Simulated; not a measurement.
# PbSe: geometry relaxation

PbSe (2 atoms in the cell), computed with DFT PBEsol, scalar-relativistic, plane waves, PAW, no spin polarisation.

The structure was built on a prototype by a generator; it need not be a known phase. Figures and captions count atoms from 1; the log counts them from 0 in places.

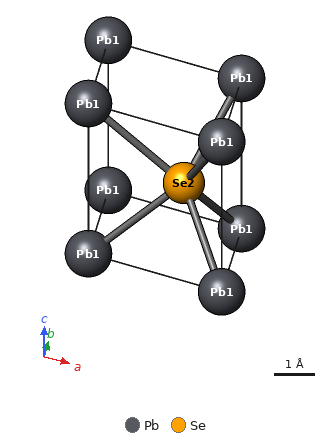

The starting structure (ball-and-stick view of the cell of the calculation, seen at an oblique angle; atoms are numbered from 1 in the order of the input). An atom can appear more than once, as a periodic image.

Key numbers:

- outcome: converged
- space group (tolerance 0.01 Å): P-6m2 (187)
- electrons treated: 30
- free energy: −17179.9852 eV
- Fermi energy: 8.666 eV
- gap on the k-point mesh: none (metallic)
- pressure: 0.02 GPa
- final volume: 57.39 Å³
- largest force (length of the vector) at the end: under 0.001 eV/Å
- final cell: a = 4.132 Å, b = 4.132 Å, c = 3.880 Å, α = 90.00°, β = 90.00°, γ = 120.00°
- hardware: 4 threads of Arm Neoverse V1, 112 GiB of memory available, shared host
- wall time: 11 s (CPU time 43 s)
- peak memory: 0.45 GiB

Remarks:

Spin–orbit coupling is left out, which matters for Pb.

Input:
```yaml
crystal:
  lattice:
    - [4.1934256206, 0.0, 0.0]
    - [-2.0967128103, 3.6316131163, 0.0]
    - [0.0, 0.0, 4.0925756461]
  atoms:
    - { symbol: Pb, position: [0.0, 0.0, 0.0] }
    - { symbol: Se, position: [0.6666666667, 0.3333333333, 0.5] }
basis:
  ecutwfc: 420
  ecutrho_ratio: 4
kpoints:
  mp_grid: { grid: [10, 10, 8] }
hamiltonian:
  xc: pbesol
scf:
  occupations: { method: gaussian, width: 0.05 }
output:
  forces: true
  stress: true
  eigenvalues: true
relax:
  f_tol: 0.01
  max_steps: 60
  cell: { stress_tol: 0.04 }
```

Run as:
```bash
dft run input.yaml --threads 4 --pin off --max-ram 9216MiB --backend cpu --events-out ev --progress --plain --runs-dir out
```

The program's output:
```
Engine: dft, aarch64-unknown-linux-gnu
Pseudopotentials: kind: paw
Pseudopotential: Pb, paw, valence charge 14, recommended cutoff 420 eV (normal), Pb.paw
Pseudopotential: Se, paw, valence charge 16, recommended cutoff 420 eV (normal), Se.paw
Functional definition: PBEsol
  exchange = pbesol_x
  correlation = pbesol_c
Crystal: 2 atoms, lattice volume = 62.325 Å³
Basis set: ecut = 420 eV, 1195 PW (Γ), exchange–correlation on 60×60×60 points (8 copies of the dense FFT grid, shifted against one another)
Bands: 19, of which v1, the nominal top of the filled ones, is band 15 counted from 1 (14 counted from 0)
Symmetry: 12 space group operations
Space group: P-6m2 (ITA 187), of the structure as read, at distance tolerance 4.0e-5 Å
k-points: 70 of 800 (time reversal used)
Non-local potential: Pb, projectors of the file, l = 0: 2, l = 1: 2, l = 2: 2, l = 3: 2
Non-local potential: Se, projectors of the file, l = 0: 2, l = 1: 2, l = 2: 3, l = 3: 1
PAW form: soft (Blöchl's): semilocal exchange-correlation on the pseudo side does not see the compensation charge
PAW frozen core: Pb, regenerated for the run's functional, and the local potential with it (the file was generated under x = pbe(κ = 0.804, μ = 0.2195149727645171), c = pbe(β = 0.06672455060314922))
PAW frozen core: Se, regenerated for the run's functional, and the local potential with it (the file was generated under x = pbe(κ = 0.804, μ = 0.2195149727645171), c = pbe(β = 0.06672455060314922))
PAW one-centre angular grid: Pb, 590 points (default); XC on 64 Gauss nodes
PAW one-centre angular grid: Se, 590 points (default); XC on 64 Gauss nodes
Initial density: superposition of atomic densities (neutral atoms: chi_scale 0, normalization atom), corrected by the library's trained network
Initial wavefunctions: pseudopotential atomic-orbital guess
Functional: x = pbesol(κ = 0.804, μ = 0.12345679012345678), c = pbesol(β = 0.046)
SCF iter   1: F=—  HF=-17179.903170 eV  |F-HF|=—  |Δ(HF+E_count)|=         —  Δρ=2.72e-3  dr2=7.94e-3  ethr=1.77e-3  ⟨swp⟩=6.2  Hψ=6494  notcnv=0
preconditioner: auto → Resta (q_TF=auto, 2.415 Å⁻¹)  ε∞=3.0  [insulator: Δε(μ)=0.173 eV  Ē_g=14.937 eV  σ=0.050 eV  W_gap=0.88  n_scr=20 (ndim 8)  ℏωp=21.0 eV  f_vac=0.043  D(μ)=0.13/eV (n_scr^D=0)  ε∞_Penn≈3.0]
SCF iter   2: F=—  HF=-17179.900457 eV  |F-HF|=—  |Δ(HF+E_count)|=   2.71e-3  Δρ=1.17e-3  dr2=7.22e-4  ethr=2.65e-5  ⟨swp⟩=2.4  Hψ=2617  notcnv=0
SCF iter   3: F=—  HF=-17179.900518 eV  |F-HF|=—  |Δ(HF+E_count)|=   6.12e-5  Δρ=4.44e-4  dr2=9.73e-5  ethr=2.41e-6  ⟨swp⟩=2.1  Hψ=1898  notcnv=0
SCF iter   4: F=—  HF=-17179.900571 eV  |F-HF|=—  |Δ(HF+E_count)|=   5.26e-5  Δρ=1.36e-4  dr2=7.73e-6  ethr=3.24e-7  ⟨swp⟩=2.5  Hψ=2003  notcnv=0
SCF iter   5: F=—  HF=-17179.900579 eV  |F-HF|=—  |Δ(HF+E_count)|=   7.90e-6  Δρ=1.88e-5  dr2=3.41e-7  ethr=2.58e-8  ⟨swp⟩=2.0  Hψ=2379  notcnv=0
SCF iter   6: F=-17179.900579 eV  HF=-17179.900579 eV  |F-HF|=5.34e-8  |Δ(HF+E_count)|=   2.98e-7  Δρ=9.06e-6  dr2=7.24e-8  ethr=3.33e-10  ⟨swp⟩=5.9  Hψ=6259  notcnv=0
SCF 1 converged in 6 iterations: F = -17179.900579 eV  dr2 = 7.24e-8
  greatest PAW one-centre occupation: 1.000 electrons in one spin orbital (limit 2), on the Se atom at site 1 (counted from 0), in its partial waves of l = 2
relax step   1: F+E_penalty+E_count = -17179.90057857 eV  Δ(F+E_penalty+E_count) = +0.000e0 eV  max|allowed force component| = 1.850e-17 eV/Å  Δτ_max = 0.0000 Å  P = -3.968 GPa  Ω = 62.325 Å³  (6 SCF iters, dr2 threshold 1.00e-7 eV, accepted)
Crystal: 2 atoms, lattice volume = 57.467 Å³
Basis set: ecut = 420 eV, 1141 PW (Γ), exchange–correlation on 60×60×60 points (8 copies of the dense FFT grid, shifted against one another)
Initial density: handed on by an earlier stage of this run
Initial wavefunctions: those handed on with the density
iter 1 solved again at ethr=1.05e-5 eV; its pass at ethr=3.10e-3 eV (dr2=3.16e-3 eV) is discarded
SCF iter   1: F=—  HF=-17179.986247 eV  |F-HF|=—  |Δ(HF+E_count)|=         —  Δρ=1.82e-3  dr2=3.01e-3  ethr=1.05e-5  ⟨swp⟩=2.2  Hψ=9119  notcnv=0
preconditioner: auto → Resta (q_TF=auto, 2.448 Å⁻¹)  ε∞=3.1  [insulator: Δε(μ)=0.105 eV  Ē_g=15.227 eV  σ=0.050 eV  W_gap=0.78  n_scr=20 (ndim 8)  ℏωp=21.9 eV  f_vac=0.030  D(μ)=0.16/eV (n_scr^D=0)  ε∞_Penn≈3.1]
SCF iter   2: F=—  HF=-17179.985700 eV  |F-HF|=—  |Δ(HF+E_count)|=   5.47e-4  Δρ=1.09e-3  dr2=1.08e-3  ethr=1.00e-5  ⟨swp⟩=1.0  Hψ=1330  notcnv=0
SCF iter   3: F=—  HF=-17179.985489 eV  |F-HF|=—  |Δ(HF+E_count)|=   2.10e-4  Δρ=1.81e-4  dr2=2.91e-5  ethr=3.60e-6  ⟨swp⟩=2.0  Hψ=1641  notcnv=0
SCF iter   4: F=—  HF=-17179.985497 eV  |F-HF|=—  |Δ(HF+E_count)|=   7.09e-6  Δρ=7.26e-5  dr2=3.16e-6  ethr=9.71e-8  ⟨swp⟩=2.0  Hψ=2380  notcnv=0
SCF iter   5: F=—  HF=-17179.985497 eV  |F-HF|=—  |Δ(HF+E_count)|=   7.28e-7  Δρ=3.00e-5  dr2=9.16e-7  ethr=1.05e-8  ⟨swp⟩=2.0  Hψ=2380  notcnv=0
SCF iter   6: F=-17179.985498 eV  HF=-17179.985498 eV  |F-HF|=5.48e-8  |Δ(HF+E_count)|=   4.35e-7  Δρ=8.10e-6  dr2=4.28e-8  ethr=6.67e-10  ⟨swp⟩=3.5  Hψ=6011  notcnv=0
the search or the solves at the SCF's close seem to have found levels that the self-consistency loop had missed (the run counts 1). By its estimate they hold under 1e-12 electrons; where the run keeps them, the occupations were computed again with them
SCF 2 converged in 6 iterations: F = -17179.985498 eV  dr2 = 4.28e-8
relax step   2: F+E_penalty+E_count = -17179.98549776 eV  Δ(F+E_penalty+E_count) = -8.492e-2 eV  max|allowed force component| = 2.544e-17 eV/Å  Δτ_max = 0.0000 Å  P = -0.099 GPa  Ω = 57.467 Å³  energy of the carried Pulay correction = +4.871e-4 eV  (6 SCF iters, dr2 threshold 2.00e-7 eV, accepted)
Crystal: 2 atoms, lattice volume = 57.386 Å³
iter 1 solved again at ethr=7.06e-8 eV; its pass at ethr=3.10e-3 eV (dr2=2.12e-5 eV) is discarded
SCF iter   1: F=—  HF=-17179.985636 eV  |F-HF|=—  |Δ(HF+E_count)|=         —  Δρ=9.27e-5  dr2=7.75e-6  ethr=7.06e-8  ⟨swp⟩=3.3  Hψ=8535  notcnv=0
preconditioner: auto → Resta (q_TF=auto, 2.449 Å⁻¹)  ε∞=3.1  [insulator: Δε(μ)=0.122 eV  Ē_g=15.215 eV  σ=0.050 eV  W_gap=0.81  n_scr=20 (ndim 8)  ℏωp=21.9 eV  f_vac=0.036  D(μ)=0.13/eV (n_scr^D=0)  ε∞_Penn≈3.1]
SCF iter   2: F=—  HF=-17179.985635 eV  |F-HF|=—  |Δ(HF+E_count)|=   8.81e-7  Δρ=5.14e-5  dr2=2.72e-6  ethr=2.58e-8  ⟨swp⟩=1.0  Hψ=1330  notcnv=0
SCF iter   3: F=-17179.985634 eV  HF=-17179.985635 eV  |F-HF|=1.33e-7  |Δ(HF+E_count)|=   6.65e-7  Δρ=1.06e-5  dr2=1.11e-7  ethr=6.05e-10  ⟨swp⟩=4.7  Hψ=6733  notcnv=0
SCF 3 converged in 3 iterations: F = -17179.985634 eV  dr2 = 1.11e-7
relax step   3: F+E_penalty+E_count = -17179.98563443 eV  Δ(F+E_penalty+E_count) = -1.367e-4 eV  max|allowed force component| = 8.789e-17 eV/Å  Δτ_max = 0.0000 Å  P = +0.025 GPa  Ω = 57.386 Å³  energy of the carried Pulay correction = +4.955e-4 eV  (3 SCF iters, dr2 threshold 1.82e-7 eV, accepted)
Basis set: ecut = 420 eV, 1141 PW (Γ), exchange–correlation on 60×60×54 points (8 copies of the dense FFT grid, shifted against one another)
Initial wavefunctions: pseudopotential atomic-orbital guess (no wavefunctions were taken with the density)
iter 1 solved again at ethr=7.86e-8 eV; its pass at ethr=3.10e-3 eV (dr2=2.36e-5 eV) is discarded
SCF iter   1: F=—  HF=-17179.985191 eV  |F-HF|=—  |Δ(HF+E_count)|=         —  Δρ=8.43e-5  dr2=7.96e-7  ethr=7.86e-8  ⟨swp⟩=3.0  Hψ=10165  notcnv=0
preconditioner: auto → Resta (q_TF=auto, 2.449 Å⁻¹)  ε∞=3.1  [insulator: Δε(μ)=0.122 eV  Ē_g=15.215 eV  σ=0.050 eV  W_gap=0.81  n_scr=20 (ndim 8)  ℏωp=21.9 eV  f_vac=0.037  D(μ)=0.13/eV (n_scr^D=0)  ε∞_Penn≈3.1]
SCF iter   2: F=—  HF=-17179.985194 eV  |F-HF|=—  |Δ(HF+E_count)|=   2.76e-6  Δρ=4.37e-5  dr2=2.18e-7  ethr=2.65e-9  ⟨swp⟩=2.0  Hψ=2379  notcnv=0
SCF iter   3: F=—  HF=-17179.985194 eV  |F-HF|=—  |Δ(HF+E_count)|=   1.61e-7  Δρ=1.41e-5  dr2=2.97e-8  ethr=7.26e-10  ⟨swp⟩=2.5  Hψ=2050  notcnv=0
SCF iter   4: F=—  HF=-17179.985194 eV  |F-HF|=—  |Δ(HF+E_count)|=   1.79e-8  Δρ=2.55e-6  dr2=2.31e-9  ethr=9.90e-11  ⟨swp⟩=2.8  Hψ=2373  notcnv=0
SCF iter   5: F=—  HF=-17179.985194 eV  |F-HF|=—  |Δ(HF+E_count)|=  8.44e-10  Δρ=4.95e-7  dr2=2.17e-10  ethr=7.69e-12  ⟨swp⟩=2.5  Hψ=1762  notcnv=0
SCF iter   6: F=-17179.985194 eV  HF=-17179.985194 eV  |F-HF|=3.64e-12  |Δ(HF+E_count)|=  1.27e-10  Δρ=6.77e-8  dr2=2.85e-12  ethr=1.00e-12  ⟨swp⟩=4.2  Hψ=6378  notcnv=0
SCF 4 converged in 6 iterations: F = -17179.985194 eV  dr2 = 2.85e-12
relax step   4: F+E_penalty+E_count = -17179.98519442 eV  Δ(F+E_penalty+E_count) = +4.400e-4 eV  max|allowed force component| = 8.789e-17 eV/Å  Δτ_max = 0.0000 Å  P = +0.021 GPa  Ω = 57.386 Å³  stress off target by 2.66e-2 GPa  SCF on the basis re-selected at this cell (its energy is not comparable with the rows above)  (6 SCF iters)
```

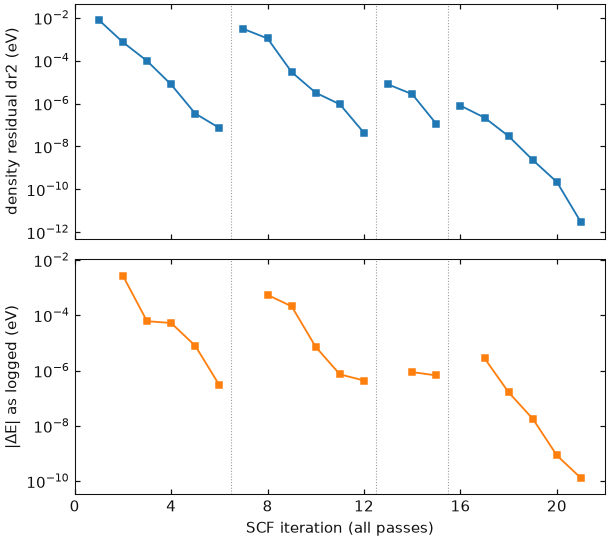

Convergence of the self-consistent field: density residual dr2 and size of the energy change against the SCF iteration. The dotted lines part the SCF passes of the relaxation: geometry steps, rejected trials and re-solves on a re-selected basis. The passes take 6, 6, 3 and 6 iterations.

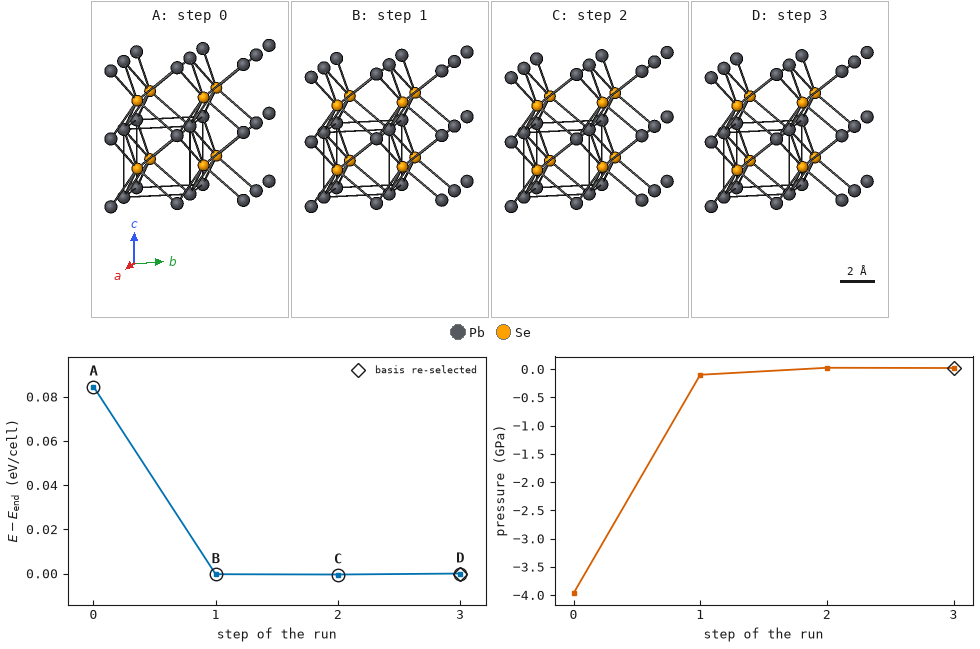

Frames of the relaxation (ball-and-stick view of the cell of the calculation, repeated 2 × 2 × 2, seen slightly off an axis) above the curves, on which the letters mark them (the first geometry is step 0 here and step 1 in the log).

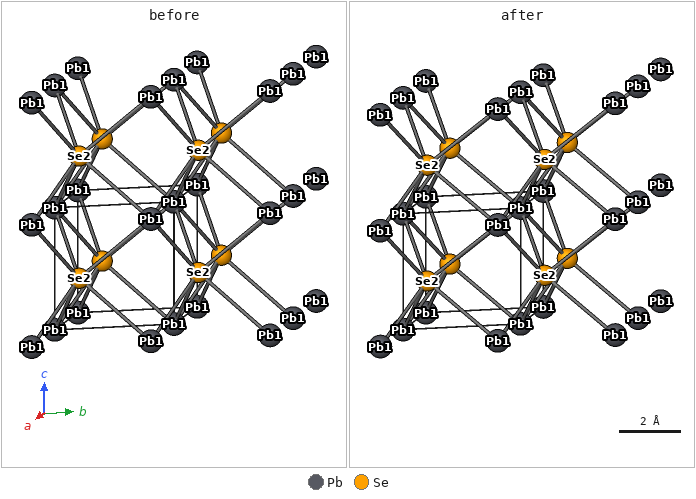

Before (left) and after (right) the relaxation, at one scale (ball-and-stick view of the cell of the calculation, repeated 2 × 2 × 2, seen slightly off an axis). The energy falls by 85.1 meV per cell of the calculation in 2 geometry steps. All forces vanish by symmetry, so only the cell relaxes. The pressure goes from −3.97 to 0.02 GPa. The atoms keep their places relative to the cell (all moves are under 0.005 Å). Cell: a = b 4.193 → 4.132 Å (−1.5 %), c 4.093 → 3.880 Å (−5.2 %). Volume −7.9 %. Among the contacts that change: Pb1–Se2 3.170 → 3.075 Å. Among the angles that change: Se2–Pb1–Se2 80.4° → 78.2°, Pb1–Se2–Pb1 80.4° → 78.2°. The space group stays P-6m2 (No. 187). A last SCF at the same geometry on a re-selected plane-wave basis shifts the energy by +0.4 meV per cell of the calculation. (Atoms are counted from 1 in the order of the input.)

```
basis re-selected at this cell: Δ(F+E_penalty+E_count) = +4.400e-4 eV, ΔP = -0.004 GPa vs the last step (what re-selecting the basis moved, of the pressure what is left beyond the Pulay correction that the steps carried, after the strain that the cell walked since its last selection, with what the two solves' SCF thresholds leave and, on support functions, any second-order correction that the steps lacked; it is no measure of the basis error at this ecutwfc). The dense FFT grid was sized anew with the basis: this SCF ran on 30×30×27 points, the steps before it on 30×30×30, so part of this shift can come from that change (see relax.cell in the input reference). This SCF's stress stands 2.66e-2 GPa from its target on what of the cell is left free (relax.cell.stress_tol is 4.00e-2 GPa) and its largest allowed force component is 8.79e-17 eV/Å (relax.f_tol is 1.00e-2 eV/Å): within both
SCF converged after 6 iterations
Free energy (F): -17179.985194 eV
Harris-Foulkes:  -17179.985194 eV  (|F-HF|=3.64e-12)
Internal energy: -17179.985028 eV  (E = F + TS)
E sigma→0 (E₀):  -17179.985111 eV
Entropy (-TS):   -0.000166 eV (-0.083 meV/atom)
Fermi energy:    8.666120 eV
--- Per-component energies (eV) ---
  E_band       = -429.178991
  E_kinetic    = 406.201384
  E_local      = -3554.716746  (includes V_loc(G=0)·N_el)
  E_nonlocal   = -240.825398
  E_hartree    = 1652.722960
  E_xc         = -322.909481
  E_vxc        = -231.380360  (∫ρ·V_xc dr)
  E_paw        = -12121.346071  (= ΣΔE_a)
  E_vpaw       = -113.903150  (= ΣTr[D̂ρ^β])
  E_aug_tail   = -0.000568  (compensation charges beyond the density's cutoff)
  E_ewald      = -3000.181674
  E_core_change = 1.070567  (= ΣΔE_core)
  E_smearing   = -0.000166  (= −TS)
  E_closure    = 0.000000  (closes the sum)
  Σ components = -17179.985194   (vs F -17179.985194, Δ=0.00e0)
--- Forces (eV/Å), atoms counted from 1 ---
  atom   1  Pb     0.00000000    -0.00000000    -0.00000000
  atom   2  Se     0.00000000     0.00000000     0.00000000
  max |Σ_I F_I| component: 4.63e-17 eV/Å
--- Stress (GPa, compression-positive) ---
        0.018048       0.000000       0.000000
        0.000000       0.018048      -0.000000
        0.000000      -0.000000       0.026585
  P = ⅓ Tr σ = 0.0209 GPa (0.209 kbar)
--- Band table (eV; the first three rows and the last of 70) ---
  k-point 0: bands = ["-38.3264", "-38.3263", "-38.3263", "-38.3211", "-38.3211", "-8.0108", "-8.0012", "-8.0012", "-7.9156", "-7.9156", "-4.7225", "2.2151", "6.5934", "7.3141", "7.3141", "12.0810", "12.0810", "13.6458", "15.2961"]
  k-point 1: bands = ["-38.3263", "-38.3263", "-38.3263", "-38.3211", "-38.3211", "-8.0000", "-8.0000", "-7.9959", "-7.9213", "-7.9213", "-4.6126", "1.8152", "6.8172", "7.4030", "7.4030", "12.1336", "12.1336", "13.5572", "15.0871"]
  k-point 2: bands = ["-38.3263", "-38.3263", "-38.3262", "-38.3211", "-38.3211", "-7.9971", "-7.9971", "-7.9603", "-7.9350", "-7.9350", "-4.3070", "0.9195", "7.3805", "7.6336", "7.6336", "12.2439", "12.2439", "12.2501", "15.9643"]
  k-point 69: bands = ["-38.3264", "-38.3264", "-38.3258", "-38.3210", "-38.3210", "-8.0447", "-7.9826", "-7.9791", "-7.9579", "-7.8710", "-2.9734", "1.4541", "4.6163", "4.7394", "6.5592", "8.3069", "13.3103", "14.7618", "16.5290"]
--- Relaxed structure (3 steps of the walk, 3 accepted, 1 SCFs on fresh bases) ---
  F+E_penalty+E_count = -17179.98519442 eV   max|allowed force component| = 8.789e-17 eV/Å   (the final SCF, on the basis selected at the relaxed cell)
  cell:  # Å, volume = 57.3864 Å³
    - [4.132341642309309, 1.0863916340356982e-33, 0.0]
    - [-2.0661708211546546, 3.5787128393561694, 0.0]
    - [0.0, 0.0, 3.880480971767336]
  atoms:
    - { symbol: Pb, position: [-3.700743415524894e-17, -8.485176730913876e-34, 0.0] }
    - { symbol: Se, position: [0.6666666666666666, 0.3333333333333333, 0.5] }
```

Trajectory as extended XYZ (Å, eV, eV/Å), 4 frames, from step=1 to step=4:
```
2
Lattice="4.1934 0.0000 0.0000 -2.0967 3.6316 0.0000 0.0000 0.0000 4.0926" Properties=species:S:1:pos:R:3:forces:R:3 step=1 energy=-17179.90058 pressure_GPa=-3.97
Pb    0.0000    0.0000    0.0000    0.0000   0.0000   0.0000
Se    2.0967    1.2105    2.0463    0.0000   0.0000   0.0000
2
Lattice="4.1291 0.0000 0.0000 -2.0646 3.5759 0.0000 0.0000 0.0000 3.8920" Properties=species:S:1:pos:R:3:forces:R:3 step=2 energy=-17179.98550 pressure_GPa=-0.10
Pb    0.0000    0.0000    0.0000    0.0000   0.0000   0.0000
Se    2.0646    1.1920    1.9460    0.0000   0.0000   0.0000
2
Lattice="4.1323 0.0000 0.0000 -2.0662 3.5787 0.0000 0.0000 0.0000 3.8805" Properties=species:S:1:pos:R:3:forces:R:3 step=3 energy=-17179.98563 pressure_GPa=0.03
Pb    0.0000    0.0000    0.0000    0.0000   0.0000   0.0000
Se    2.0662    1.1929    1.9402    0.0000   0.0000   0.0000
2
Lattice="4.1323 0.0000 0.0000 -2.0662 3.5787 0.0000 0.0000 0.0000 3.8805" Properties=species:S:1:pos:R:3:forces:R:3 step=4 energy=-17179.98519 pressure_GPa=0.02
Pb    0.0000    0.0000    0.0000    0.0000   0.0000   0.0000
Se    2.0662    1.1929    1.9402    0.0000   0.0000   0.0000
```
